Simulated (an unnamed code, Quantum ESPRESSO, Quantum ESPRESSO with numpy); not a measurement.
# Quantum ESPRESSO and the unnamed code on the carriers of LaP (invented, zincblende type), part 3 of 5

Aim: do two plane-wave programs agree on the gap, masses and deformation potentials of LaP (invented, zincblende type)?

Quantum ESPRESSO 7.5 and the unnamed code; DFT PBE, scalar-relativistic, plane waves, SSSP efficiency pseudopotentials (the session's first sound run).

So far, gap (eV): step 4 (effective masses, Quantum ESPRESSO) 1.52.

## 5. Transport from the interpolated bands, Quantum ESPRESSO

Boltzmann transport with one relaxation time: doping only moves the chemical potential, and τ drops out of the Seebeck and Hall coefficients.

This step: DFT PBE, scalar-relativistic, plane waves, SSSP efficiency pseudopotentials (Quantum ESPRESSO with numpy post-processing).

This step gave:

| Item | Value |
| --- | --- |
| hole density-of-states mass at 300 K | 8.58 m_e, all valleys |
| electron density-of-states mass at 300 K | 10.2 m_e, all valleys; rough where light |
| gap used | 1.522 eV |

Mean of the diagonal. Seebeck coefficient against n-type doping:

```
n-type doping (cm^-3)  300 K (μV/K)  600 K (μV/K)  900 K (μV/K)
               1.0e17          -956         -1011          -195
               1.0e18          -757          -813          -794
               3.0e18          -662          -718          -740
               1.0e19          -559          -614          -641
               3.0e19          -464          -520          -547
               1.0e20          -360          -416          -443
               3.0e20          -266          -321          -348
               1.0e21          -165          -218          -244
```

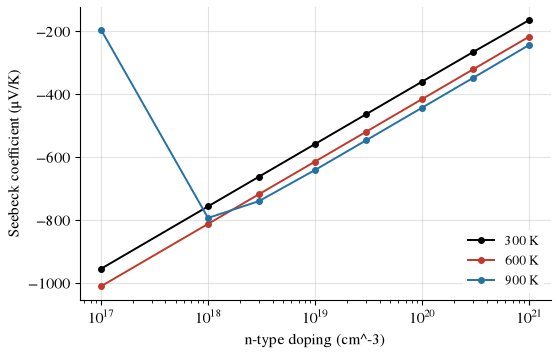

Seebeck coefficient against n-type doping.

Mean of the diagonal. The Seebeck coefficient by p-type doping:

```
p-type doping (cm^-3)  300 K (μV/K)  600 K (μV/K)  900 K (μV/K)
               1.0e17           933           992           439
               1.0e18           735           794           800
               3.0e18           640           699           728
               1.0e19           537           595           628
               3.0e19           442           500           533
               1.0e20           338           397           429
               3.0e20           244           302           335
               1.0e21           143           199           231
```

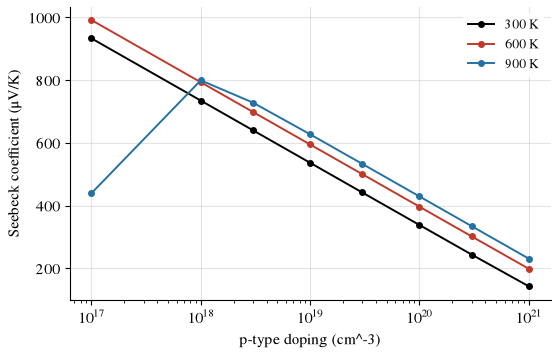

Seebeck coefficient against p-type doping.

Settings: bands on 18×18×18 points, 1247 star functions (5 a point), sums on 108×108×108; no shift of the gap.

## 6. Deformation potentials, Quantum ESPRESSO

Levels of different cells share no zero. Differences between bands need none; single edges are taken against the potential at the nuclei and a deep semicore band.

This step gave:

| Property | Result |
| --- | --- |
| bulk modulus | 46.4 GPa |
| conduction volume potential | 3.525 eV, from the deepest semicore band |
| valence volume potential | 2.92 eV, from the deepest semicore band |
| C11 | 49.3 GPa |
| C12 | 45 GPa |
| C44 | 9.8 GPa |
| effective acoustic potentials | 3.53 eV, electrons, as the scattering model takes them: the volume part, with a shear part where a uniaxial potential or b and d were obtained; below cubic symmetry the r.m.s. over the strain directions that were run, each counted once |
| volume deformation potential of the gap | 0.605 eV, dE_gap/dlnV |
| pressure coefficient of the gap | -13 meV/GPa |

Central differences at +-0.01; hydro per unit volume strain; trig: xy = yz = xz; mean over a degenerate set; potential at the nuclei: smooth potential under a Gaussian of 0.2 Å, mean over atoms; neither reference gives absolute potentials. Deformation, by row:

```
strain        band              point  kx (Å⁻¹)  ky (Å⁻¹)  kz (Å⁻¹)  dE/d(strain), from the electrostatic potential at the nuclei (eV)  the same from the deepest semicore band (eV)  lowest branch less the mean (eV)  highest branch less the mean (eV)
 hydro  conduction      (0,0.39,0.61)    -0.948    -0.216     0.216                                                              2.871                                         3.711                                 -                                  -
 hydro  conduction                  W    -0.948    -0.474         0                                                              2.686                                         3.525                                 -                                  -
 hydro  conduction   (0.07,0.42,0.65)    -0.948    -0.286     0.151                                                              2.835                                         3.674                                 -                                  -
 hydro     valence  (0.24,-0.5,-0.26)    -0.948    -0.462         0                                                              2.081                                          2.92                                 -                                  -
    zz  conduction      (0,0.39,0.61)    -0.948    -0.216     0.216                                                              3.365                                           4.2                                 -                                  -
    zz  conduction      (0,0.39,0.61)    -0.216     0.216     0.948                                                              1.889                                         2.725                                 -                                  -
    zz  conduction                  W    -0.948    -0.474         0                                                              1.878                                         2.713                                 -                                  -
    zz  conduction                  W    -0.948         0    -0.474                                                              4.313                                         5.148                                 -                                  -
    zz  conduction   (0.07,0.42,0.65)    -0.948    -0.286     0.151                                                              2.983                                         3.819                                 -                                  -
    zz  conduction   (0.07,0.42,0.65)     0.948     0.151    -0.286                                                              3.694                                         4.529                                 -                                  -
    zz  conduction   (0.07,0.42,0.65)    -0.286     0.151     0.948                                                              1.833                                         2.669                                 -                                  -
    zz     valence  (0.24,-0.5,-0.26)    -0.948    -0.462         0                                                              3.059                                         3.895                                 -                                  -
    zz     valence  (0.24,-0.5,-0.26)    -0.948         0    -0.462                                                              0.131                                         0.967                                 -                                  -
    zz     valence  (0.24,-0.5,-0.26)    -0.462         0    -0.948                                                              3.067                                         3.902                                 -                                  -
  trig  conduction      (0,0.39,0.61)    -0.948    -0.216     0.216                                                              0.434                                         0.434                                 -                                  -
  trig  conduction      (0,0.39,0.61)     0.216     0.948     0.216                                                             -0.487                                        -0.488                                 -                                  -
  trig  conduction                  W    -0.948    -0.474         0                                                             -0.007                                        -0.007                                 -                                  -
  trig  conduction   (0.07,0.42,0.65)    -0.948    -0.286     0.151                                                              0.365                                         0.364                                 -                                  -
  trig     valence  (0.24,-0.5,-0.26)    -0.948    -0.462         0                                                             -0.025                                        -0.025                                 -                                  -
```

One per cent more volume, by uniform scaling, moves the gap of 1.52 eV by +6 meV.

[end of part 3 of 5]

[Launcher and loader lines and one remark on files are left out of these logs.]

[Logs are printed without paths, hosts, clocks, repeated set-up lines and the standing remarks that a program may print on its own settings, such as how far it seeks lower states.]

[Hosts, paths, dates, database ids (printed as entryN), source tags and the programs' standing remarks are cut or masked in the printed files.]
